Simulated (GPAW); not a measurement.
# Work function of 1T-SbSeBr monolayer at several levels

How far do functional and basis move the work function of 1T-SbSeBr monolayer? Where a layer proves gapped, the work function hangs on where the smearing puts the Fermi level, and the band edges take its place.

Main program and level: GPAW 26.7.0; GPAW, PAW setups; layer in a repeated cell with vacuum, relaxation of atoms and in-plane cell, in the first sound run; inputs show where later runs differ.

## (1) The starting structure

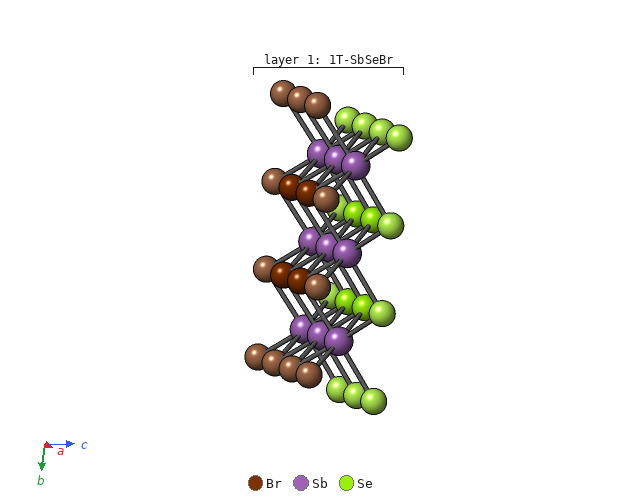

Start, viewed from the side, with the c axis across the page; bromine brown, antimony purple, selenium green. 2×2×1 cells are drawn. Some periodic images of atoms are drawn too.

The cell holds 3 atoms: 1 Br, 1 Sb and 1 Se. Its edges and angles: a = 4.120 Å, b = 4.120 Å, c = 18.907 Å, α = 90.0°, β = 90.0°, γ = 120.0°. Vacuum lies along c.

As a file:

```
Br Sb Se
1.0
     4.12000    0.00000    0.00000
    -2.06000    3.56802    0.00000
     0.00000    0.00000   18.90690
Br Sb Se
1 1 1
Direct
  0.66667 0.33333 0.42313
  0.00000 0.00000 0.50317
  0.33333 0.66667 0.57687
```

## (2) Relaxation

The atoms are relaxed first, since the surface dipole, and with it the work function, follows the positions of the outer layers.

File run.py:

```python
import json
import numpy as np
from ase import Atoms
from ase.filters import FrechetCellFilter
from ase.optimize import BFGS
from gpaw import GPAW, PW

slab = Atoms(
    ['Br', 'Sb', 'Se'],
    positions=[
        [2.06000, 1.18934, 8.00000],
        [0.00000, 0.00000, 9.51336],
        [-0.00000, 2.37868, 10.90690]],
    cell=[[4.12, 0.0, 0.0], [-2.06, 3.56802, 0.0], [0.0, 0.0, 18.9069]],
    pbc=[True, True, True])

slab.calc = GPAW(mode=PW(600), xc='PBE', kpts={'size': (9, 9, 1), 'gamma': True},
                 occupations={'name': 'fermi-dirac', 'width': 0.05}, nbands='160%',
                 convergence={'density': 1e-05}, maxiter=200,
                 symmetry={'tolerance': 1e-3}, txt='slab.txt')
result = {}
# The in-plane cell is free; stress needs a cell that repeats along all three vectors
path = []
opt = BFGS(FrechetCellFilter(slab, mask=[1, 1, 0, 0, 0, 1]), maxstep=0.2)
opt.attach(lambda: path.append((slab.get_potential_energy(), slab.positions.tolist(), slab.get_forces().tolist())))
result['relaxed'] = bool(opt.run(fmax=0.02, steps=45))
result['path'] = path
result['cell'] = slab.cell.tolist()
print('in-plane lattice', slab.cell.cellpar().round(4)[[0, 1, 5]])
energy = slab.get_potential_energy()
fermi = slab.calc.get_fermi_level()
v = slab.calc.get_electrostatic_potential().mean((0, 1)) - fermi
n = slab.calc.get_pseudo_density().mean((0, 1))
L = slab.cell[2, 2]
z = np.arange(len(v)) * L / len(v)
low, high = slab.positions[:, 2].min(), slab.positions[:, 2].max()
below, above = np.interp([low - 5.8, high + 5.8], z, v)
slopes = [np.interp(x, z, np.gradient(v, z)) for x in (low - 5.8, high + 5.8)]
eps = np.array([[slab.calc.get_eigenvalues(k, s) for k in range(len(slab.calc.get_ibz_k_points()))]
                for s in range(slab.calc.get_number_of_spins())]) - fermi
top, bottom = eps[eps < 0].max(), eps[eps > 0].min()
dipole = slab.get_dipole_moment()[2]
print(f'energy {energy:.4f} eV, Fermi level {fermi:.4f} eV, dipole {dipole:.5f} e A')
print(f'potential 5.8 A off the faces, from the Fermi level: lower {below:.4f} eV, upper {above:.4f} eV')
print(f'slope of the potential there: lower {slopes[0]:.5f}, upper {slopes[1]:.5f} eV/A')
print(f'nearest levels on the mesh: {top:.4f} and {bottom:.4f} eV')
print('magnetic moment', round(slab.get_magnetic_moment(), 3))
result.update(energy=energy, fermi=fermi, dipole=dipole, below=below, above=above, slopes=slopes, edges=[top, bottom],
              z=z.tolist(), v=v.tolist(), n=n.tolist(), positions=slab.positions.tolist(),
              forces=slab.get_forces(apply_constraint=False).tolist(), moments=slab.get_magnetic_moments().tolist())
json.dump(result, open('result.json', 'w'))
```

Started as:

```
OMP_NUM_THREADS=1 OPENBLAS_NUM_THREADS=1 python run.py
```

Log:

```text
Step          Energy          fmax
BFGS:    0      -10.456288        1.750318
BFGS:    1      -10.540284        1.484133
BFGS:    2      -10.739136        0.414841
BFGS:    3      -10.749720        0.306435
BFGS:    4      -10.757578        0.368707
BFGS:    5      -10.772106        0.398496
BFGS:    6      -10.791583        0.329814
BFGS:    7      -10.806961        0.198230
BFGS:    8      -10.812994        0.089392
BFGS:    9      -10.813577        0.040564
BFGS:   10      -10.813638        0.026442
BFGS:   11      -10.813679        0.011274
in-plane lattice [  4.0738   4.0738 120.    ]
energy -10.8137 eV, Fermi level -2.1406 eV, dipole 0.05394 e A
potential 5.8 A off the faces, from the Fermi level: lower 5.4164 eV, upper 5.2770 eV
slope of the potential there: lower 0.03584, upper 0.03586 eV/A
nearest levels on the mesh: -0.6421 and 0.5427 eV
magnetic moment 0.0
```

It took 10 min on 1 thread of Arm Neoverse V1, shared host; peak memory 0.41 GiB.

This step gave:

| Property | Result |
| --- | --- |
| dipole along the normal | 0.05394 e·Å |
| levels nearest the Fermi level on the mesh | -0.6421, 0.5427 eV from the Fermi level |

Table of electrostatic potential energy of an electron (without an applied field's), less the Fermi level, planar mean by z:

| z (Å) | electrostatic potential energy of an electron (without an applied field's), less the Fermi level, planar mean (eV) |
| --- | --- |
| 0 | 5.35 |
| 1 | 5.38 |
| 2 | 5.42 |
| 3 | 5.46 |
| 4 | 5.49 |
| 5 | 5.52 |
| 6 | 5.39 |
| 7 | 1.55 |
| 8 | -6.55 |
| 9 | -4.67 |
| 10 | -9.18 |
| 11 | -11.9 |
| 12 | 2.40 |
| 13 | 5.00 |
| 14 | 5.16 |
| 15 | 5.21 |
| 16 | 5.24 |
| 17 | 5.28 |
| 18 | 5.32 |

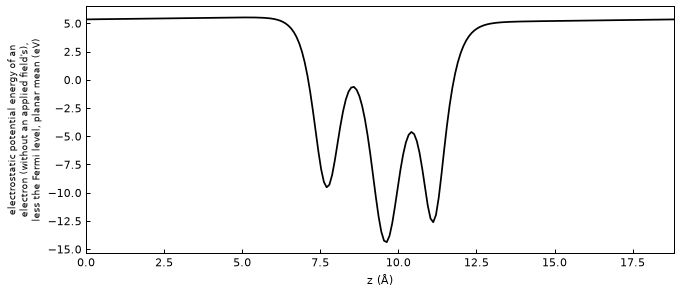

Electrostatic potential energy of an electron (without an applied field's), less the Fermi level, planar mean, plotted against z.

The pseudo valence density, planar mean oscillates, so the rows of the table below give means over windows of 1 Å about each position, cut where the curve ends. Its maxima inside the range that stand out by 2 % of the span (Å: e/Å³): 8.1: 0.305, 9.6: 1.10, 11.6: 0.259. Its minima: 8.8: 0.225, 11.2: 0.164.

Table of pseudo valence density, planar mean by z; means over each step:

```csv
z (Å),"pseudo valence density, planar mean (e/Å³)"
4,2.7e-5
5,6.2e-4
6,0.0149
7,0.180
8,0.280
9,0.442
10,0.638
11,0.249
12,0.133
13,0.0101
14,5.1e-4
15,2.7e-5
```

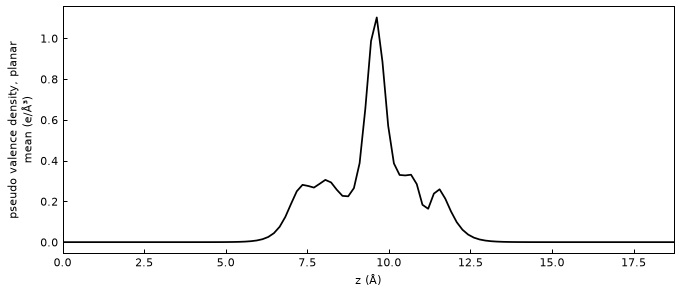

Pseudo valence density, planar mean against z.

The relaxation lowered the energy of the cell by 0.357 eV (energies extrapolated to zero smearing; the optimiser's log prints free energies). The largest force left on a free atom is 0.011 eV/Å.

## (3) The slab's potential

With the geometry fixed, the planar mean of the potential gives the vacuum level on each side.

This step: GPAW, PAW setups; slab in vacuum (GPAW 26.7.0).

The cell differs from the one that the last finished run ended in (c 18.907 → 19.418 Å).

run.py: that of step 2 with these lines changed.

```diff
@@ -3,4 +3,2 @@
 from ase import Atoms
-from ase.filters import FrechetCellFilter
-from ase.optimize import BFGS
 from gpaw import GPAW, PW
@@ -10,21 +8,14 @@
     positions=[
-        [2.06000, 1.18934, 8.00000],
-        [0.00000, 0.00000, 9.51336],
-        [-0.00000, 2.37868, 10.90690]],
-    cell=[[4.12, 0.0, 0.0], [-2.06, 3.56802, 0.0], [0.0, 0.0, 18.9069]],
-    pbc=[True, True, True])
+        [2.03688, 1.17599, 8.00000],
+        [0.00000, 0.00000, 9.88844],
+        [-0.00000, 2.35198, 11.41798]],
+    cell=[[4.07376, 0.0, 0.0], [-2.03688, 3.52797, 0.0], [0.0, 0.0, 19.418]],
+    pbc=[True, True, False])
 
-slab.calc = GPAW(mode=PW(600), xc='PBE', kpts={'size': (9, 9, 1), 'gamma': True},
+slab.calc = GPAW(mode=PW(400), xc='PBE', kpts={'size': (9, 9, 1), 'gamma': True},
                  occupations={'name': 'fermi-dirac', 'width': 0.05}, nbands='160%',
                  convergence={'density': 1e-05}, maxiter=200,
+                 poissonsolver={'dipolelayer': 'xy'},
                  symmetry={'tolerance': 1e-3}, txt='slab.txt')
 result = {}
-# The in-plane cell is free; stress needs a cell that repeats along all three vectors
-path = []
-opt = BFGS(FrechetCellFilter(slab, mask=[1, 1, 0, 0, 0, 1]), maxstep=0.2)
-opt.attach(lambda: path.append((slab.get_potential_energy(), slab.positions.tolist(), slab.get_forces().tolist())))
-result['relaxed'] = bool(opt.run(fmax=0.02, steps=45))
-result['path'] = path
-result['cell'] = slab.cell.tolist()
-print('in-plane lattice', slab.cell.cellpar().round(4)[[0, 1, 5]])
 energy = slab.get_potential_energy()
```

Log:

```text
energy -10.6743 eV, Fermi level -2.2273 eV, dipole 0.03882 e A
potential 5.8 A off the faces, from the Fermi level: lower 5.5940 eV, upper 5.1072 eV
slope of the potential there: lower -0.00005, upper 0.00006 eV/A
nearest levels on the mesh: -0.6436 and 0.5443 eV
magnetic moment 0.0
```

Wall time 26 s (1 thread); peak memory 0.22 GiB.

Numbers from this step:

```
dipole along the normal                    : 0.03882 e·Å
levels nearest the Fermi level on the mesh : -0.6436, 0.5443 eV from the Fermi level
upper work function                        : 5.107 eV
lower work function                        : 5.594 eV
upper ionisation energy                    : 5.751 eV
```

The electrostatic potential energy of an electron (without an applied field's), less the Fermi level, planar mean by z:

```
z (Å)  electrostatic potential energy of an electron (without an applied field's), less the Fermi level, planar mean (eV)
    0                                                                                                                5.35
    1                                                                                                                5.59
    2                                                                                                                5.59
    3                                                                                                                5.59
    4                                                                                                                5.59
    5                                                                                                                5.59
    6                                                                                                                5.53
    7                                                                                                                3.98
    8                                                                                                               -9.45
    9                                                                                                               -1.17
   10                                                                                                               -13.8
   11                                                                                                               -6.88
   12                                                                                                               -1.16
   13                                                                                                                4.76
   14                                                                                                                5.09
   15                                                                                                                5.11
   16                                                                                                                5.11
   17                                                                                                                5.11
   18                                                                                                                5.11
   19                                                                                                                5.11
```

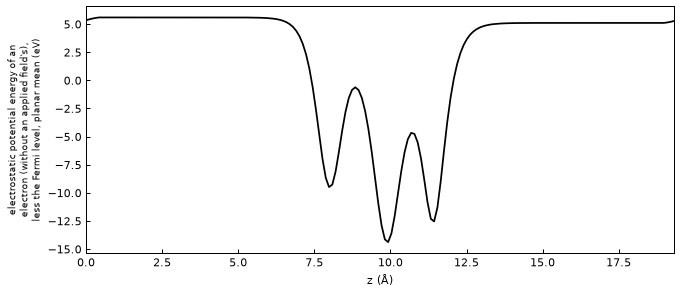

Electrostatic potential energy of an electron (without an applied field's), less the Fermi level, planar mean against z.

The pseudo valence density, planar mean oscillates, so the rows of the table below give means over windows of 1 Å about each position, cut where the curve ends. Its maxima inside the range that stand out by 2 % of the span (Å: e/Å³): 8.4: 0.305, 9.9: 1.10, 11.9: 0.257. Its minima: 9.1: 0.226, 11.4: 0.154.

Pseudo valence density, planar mean against z; means over each step:

```csv
z (Å),"pseudo valence density, planar mean (e/Å³)"
4,1.0e-5
5,2.5e-4
6,0.00589
7,0.110
8,0.279
9,0.288
10,0.768
11,0.289
12,0.182
13,0.0240
14,0.00129
15,6.8e-5
```

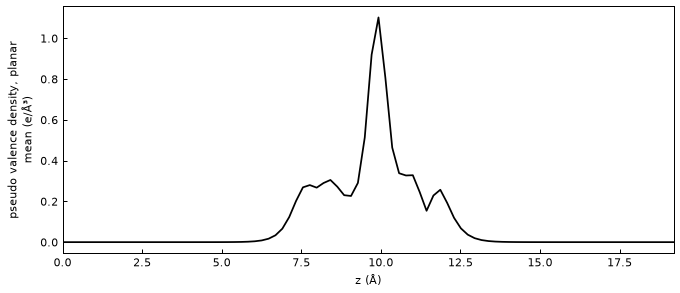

Pseudo valence density, planar mean against z.

The layer is gapped, so the Fermi level lies somewhere inside the gap, set by smearing and numerics, and these work functions are no property of the material; the band edges below the vacuum level are. The potential is flat to 5.8e-5 eV/Å where it is read, so the vacuum is wide enough.

## (4) OptPBE vdW: xc = "optPBE-vdW"

The same geometry under optPBE-vdW, to see how far the functional moves the levels against the vacuum (the van der Waals functionals take revPBE setups).

run.py: that of step 3 with these lines changed.

```diff
@@ -14,3 +14,3 @@
 
-slab.calc = GPAW(mode=PW(400), xc='PBE', kpts={'size': (9, 9, 1), 'gamma': True},
+slab.calc = GPAW(mode=PW(400), xc='optPBE-vdW', kpts={'size': (9, 9, 1), 'gamma': True},
                  occupations={'name': 'fermi-dirac', 'width': 0.05}, nbands='160%',
```

Log:

```text
energy -49.6689 eV, Fermi level -2.3667 eV, dipole 0.03902 e A
potential 5.8 A off the faces, from the Fermi level: lower 5.7906 eV, upper 5.3013 eV
slope of the potential there: lower -0.00005, upper 0.00006 eV/A
nearest levels on the mesh: -0.6680 and 0.5689 eV
magnetic moment 0.0
```

Run time: 37 s. Hardware: 1 thread; peak memory 0.4 GiB.

Numbers from this step:

* dipole along the normal: 0.03902 e·Å
* levels nearest the Fermi level on the mesh: -0.6680, 0.5689 eV from the Fermi level
* upper work function: 5.301 eV
* lower work function: 5.791 eV
* upper ionisation energy: 5.969 eV

Table of electrostatic potential energy of an electron (without an applied field's), less the Fermi level, planar mean by z:

```csv
z (Å),"electrostatic potential energy of an electron (without an applied field's), less the Fermi level, planar mean (eV)"
0,5.55
1,5.79
2,5.79
3,5.79
4,5.79
5,5.79
6,5.71
7,4.11
8,-9.41
9,-1.20
10,-13.9
11,-6.88
12,-1.09
13,4.92
14,5.28
15,5.30
16,5.30
17,5.30
18,5.30
19,5.31
```

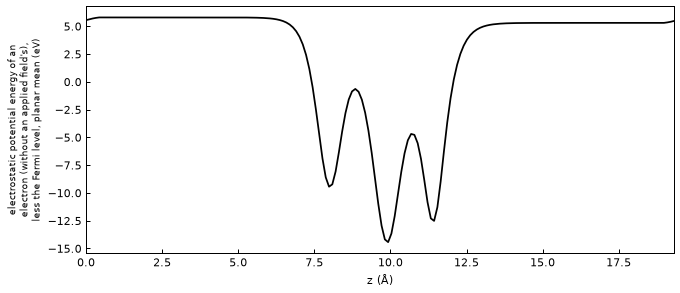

Electrostatic potential energy of an electron (without an applied field's), less the Fermi level, planar mean, plotted against z.

The pseudo valence density, planar mean oscillates, so the rows of the table below give means over windows of 1 Å about each position, cut where the curve ends. Its maxima inside the range that stand out by 2 % of the span (Å: e/Å³): 8.4: 0.305, 9.9: 1.10, 11.9: 0.257. Its minima: 9.1: 0.226, 11.4: 0.154.

The pseudo valence density, planar mean by z; means over each step:

```csv
z (Å),"pseudo valence density, planar mean (e/Å³)"
4,1.4e-5
5,3.0e-4
6,0.00615
7,0.110
8,0.279
9,0.288
10,0.768
11,0.289
12,0.182
13,0.0243
14,0.00145
15,9.0e-5
```

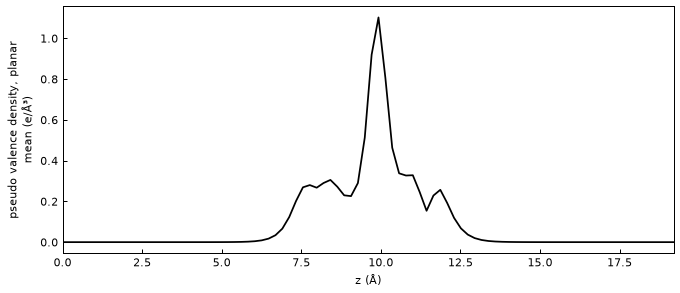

Pseudo valence density, planar mean, plotted against z.

Force by atom:

```
atom  x (eV/Å)  y (eV/Å)  z (eV/Å)   size
 Br1     0.000     0.000    -0.177  0.177
 Sb2     0.000     0.000    -0.053  0.053
 Se3     0.000     0.000     0.232  0.232
```

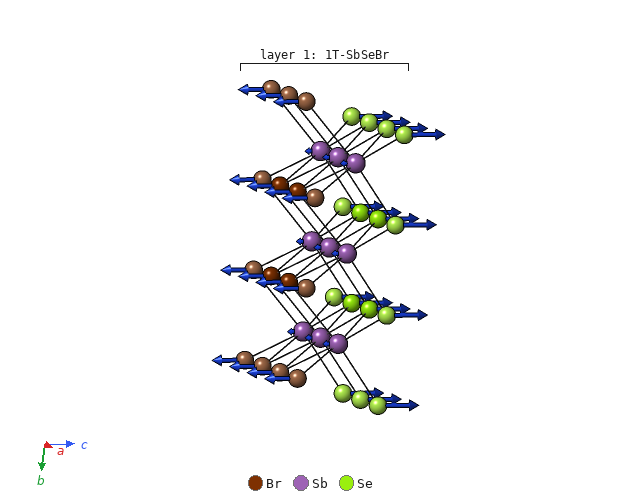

Force as arrows, the longest 0.232 eV/Å. 2×2×1 cells are drawn. Some periodic images of atoms are drawn too.

The highest filled level lies 0.668 eV under the Fermi level, so the ionisation energy from the upper face is 5.301 + 0.668 = 5.969 eV, against 5.751 eV in the base run.

## (5) Self-consistent run: xc = "revPBE"

The same geometry under revPBE, to see how far the functional moves the levels against the vacuum.

run.py: that of step 4 with these lines changed.

```diff
@@ -14,3 +14,3 @@
 
-slab.calc = GPAW(mode=PW(400), xc='optPBE-vdW', kpts={'size': (9, 9, 1), 'gamma': True},
+slab.calc = GPAW(mode=PW(400), xc='revPBE', kpts={'size': (9, 9, 1), 'gamma': True},
                  occupations={'name': 'fermi-dirac', 'width': 0.05}, nbands='160%',
```

Log:

```text
energy -9.9274 eV, Fermi level -2.1139 eV, dipole 0.03903 e A
potential 5.8 A off the faces, from the Fermi level: lower 5.4785 eV, upper 4.9890 eV
slope of the potential there: lower -0.00005, upper 0.00006 eV/A
nearest levels on the mesh: -0.6709 and 0.5708 eV
magnetic moment 0.0
```

Wall time 26 s (1 thread); peak memory 0.22 GiB.

Numbers from this step:

| Quantity | Value |
| --- | --- |
| dipole along the normal | 0.03903 e·Å |
| levels nearest the Fermi level on the mesh | -0.6709, 0.5708 eV from the Fermi level |
| upper work function | 4.989 eV |
| lower work function | 5.479 eV |
| upper ionisation energy | 5.660 eV |

The highest filled level lies 0.671 eV under the Fermi level, so the ionisation energy from the upper face is 4.989 + 0.671 = 5.660 eV, against 5.751 eV in the base run.

## (6) Self-consistent run: xc = "RPBE"

The same geometry under RPBE, to see how far the functional moves the levels against the vacuum.

run.py: that of step 5 with these lines changed.

```diff
@@ -14,3 +14,3 @@
 
-slab.calc = GPAW(mode=PW(400), xc='revPBE', kpts={'size': (9, 9, 1), 'gamma': True},
+slab.calc = GPAW(mode=PW(400), xc='RPBE', kpts={'size': (9, 9, 1), 'gamma': True},
                  occupations={'name': 'fermi-dirac', 'width': 0.05}, nbands='160%',
```

Log:

```text
energy -9.8486 eV, Fermi level -2.1009 eV, dipole 0.03927 e A
potential 5.8 A off the faces, from the Fermi level: lower 5.4770 eV, upper 4.9845 eV
slope of the potential there: lower -0.00005, upper 0.00006 eV/A
nearest levels on the mesh: -0.6775 and 0.5775 eV
magnetic moment 0.0
```

Elapsed: 26 s, on 1 thread; peak memory 0.22 GiB.

This step gave:

| Property | Result |
| --- | --- |
| dipole along the normal | 0.03927 e·Å |
| levels nearest the Fermi level on the mesh | -0.6775, 0.5775 eV from the Fermi level |
| upper work function | 4.985 eV |
| lower work function | 5.477 eV |
| upper ionisation energy | 5.662 eV |

Table of electrostatic potential energy of an electron (without an applied field's), less the Fermi level, planar mean by z:

```csv
z (Å),"electrostatic potential energy of an electron (without an applied field's), less the Fermi level, planar mean (eV)"
0,5.23
2,5.48
4,5.48
6,5.41
8,-9.59
10,-14.0
12,-1.29
14,4.96
16,4.98
18,4.98
```

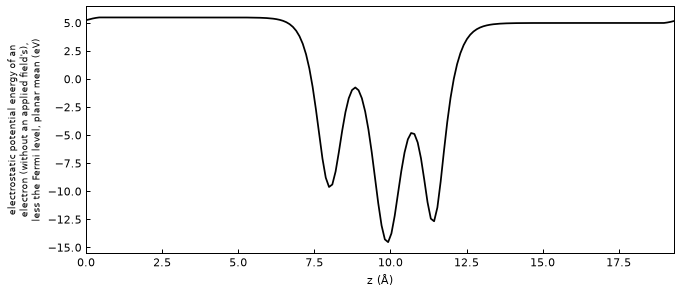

Electrostatic potential energy of an electron (without an applied field's), less the Fermi level, planar mean against z.

The highest filled level lies 0.678 eV under the Fermi level, so the ionisation energy from the upper face is 4.985 + 0.678 = 5.662 eV, against 5.751 eV in the base run.

## (7) Self-consistent run: xc = "vdW-DF2"

The same geometry under vdW-DF2, to see how far the functional moves the levels against the vacuum (the van der Waals functionals take revPBE setups).

run.py: that of step 6 with these lines changed.

```diff
@@ -14,3 +14,3 @@
 
-slab.calc = GPAW(mode=PW(400), xc='RPBE', kpts={'size': (9, 9, 1), 'gamma': True},
+slab.calc = GPAW(mode=PW(400), xc='vdW-DF2', kpts={'size': (9, 9, 1), 'gamma': True},
                  occupations={'name': 'fermi-dirac', 'width': 0.05}, nbands='160%',
```

Log:

```text
energy -246.3615 eV, Fermi level -2.4741 eV, dipole 0.03993 e A
potential 5.8 A off the faces, from the Fermi level: lower 5.9630 eV, upper 5.4623 eV
slope of the potential there: lower -0.00007, upper 0.00013 eV/A
nearest levels on the mesh: -0.6625 and 0.5640 eV
magnetic moment 0.0
```

Elapsed: 38 s, on 1 thread; peak memory 0.4 GiB.

Numbers from this step:

```
dipole along the normal                    : 0.03993 e·Å
levels nearest the Fermi level on the mesh : -0.6625, 0.5640 eV from the Fermi level
upper work function                        : 5.462 eV
lower work function                        : 5.963 eV
upper ionisation energy                    : 6.125 eV
```

The highest filled level lies 0.662 eV under the Fermi level, so the ionisation energy from the upper face is 5.462 + 0.662 = 6.125 eV, against 5.751 eV in the base run.

[end of part 1 of 2]

[Logs are printed without paths, hosts, clocks, repeated set-up lines and the standing remarks that a program may print on its own settings, such as how far it seeks lower states.]

[Hosts, paths, dates, database ids (printed as entryN), source tags and the programs' standing remarks are cut or masked in the printed files.]
